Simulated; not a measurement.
Abstraction of Cl: SbH2Cl + CHClI → SbH2 + CHCl2I

Species: SbH2Cl `[Cl][SbH2]`, singlet; CHClI `Cl[CH]I`, doublet; SbH2 `[SbH2]`, doublet; CHCl2I (dichloroiodomethane) `ClC(Cl)I`, singlet. A radical takes Cl: the energy is the difference in strength between the Sb–Cl bond broken and the C–Cl bond made.

Shapes, held fixed at every level: PBE0-D4/def2-TZVP. Programs: an electronic-structure code. The zero-point and thermal change to 298 K, harmonic and unscaled (PBE0-D4/def2-TZVP), is +2.1 kJ/mol.

```tsv
level	kind	ΔH(298 K) (kJ/mol)	less CCSD(T)/def2-TZVPP	core time (sum over the molecules)
SPW92/def2-TZVPP	LDA	+6.4	+2.9	6.1 s
r2SCAN-D4/def2-TZVPP	meta-GGA	+23.7	+20.2	23 s
BHLYP-D4/def2-TZVPP	global hybrid	+22.9	+19.4	15 s
B2PLYP/def2-TZVPP	double hybrid	+14.8	+11.3	25 s
CCSD(T)/def2-SVP	coupled cluster or CI	-11.6	-15.1	14 s
CCSD/def2-SVP	coupled cluster or CI	-8.0	-11.5	–
CCSD/def2-TZVPP	coupled cluster or CI	+7.2	+3.7	–
CCSD(T)/def2-TZVPP	coupled cluster or CI	+3.5	0.0	3.1 min
```

The highest level, CCSD(T)/def2-TZVPP, gives ΔH(298 K) = +3.5 kJ/mol; the levels span -11.6 to +23.7. That is about zero within the method's error. They disagree on the sign: 6 of 8 are positive. The column of differences is taken from that level and isn't an error. No measured value is set beside it here. Spin contamination: CHClI (⟨S²⟩ up to 0.78). Open shells run unrestricted. For atoms past krypton def2 sets carry core potentials with scalar relativity. Outer-core shells of I, Sb are correlated, in sets that cover them unevenly. Core time is wall time times threads, on shared x86 and Arm servers, and rough.

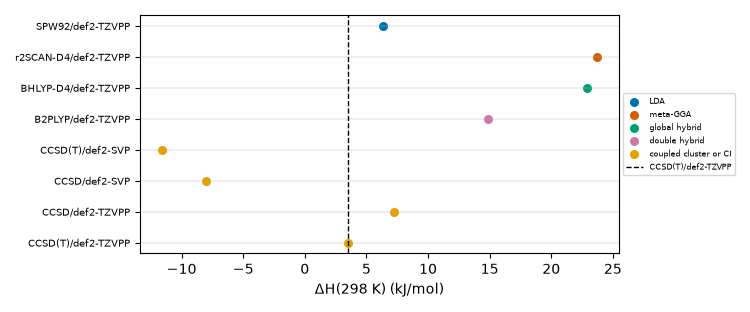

The values of the table, level by level.

Cost: 28 timed runs behind this (inputs of 3 to 5 atoms) needed 0.3 to 59 s of wall time each (median 2.2 s), on 2 threads (processor not recorded). Among them: CCSD(T)/def2-SVP single point (4 runs), 0.5 to 3.7 s each; BHLYP-D4/def2-TZVPP single point (4 runs), 0.5 to 3 s each; r2SCAN-D4/def2-TZVPP single point (4 runs), 1 to 4.8 s each; CCSD(T)/def2-TZVPP single point (4 runs), 1.8 to 59 s each; PBE0-D4/def2-TZVP vibrational analysis (4 runs), 2.1 to 55 s each. Each time covers all that its run computed. The program was a development build.
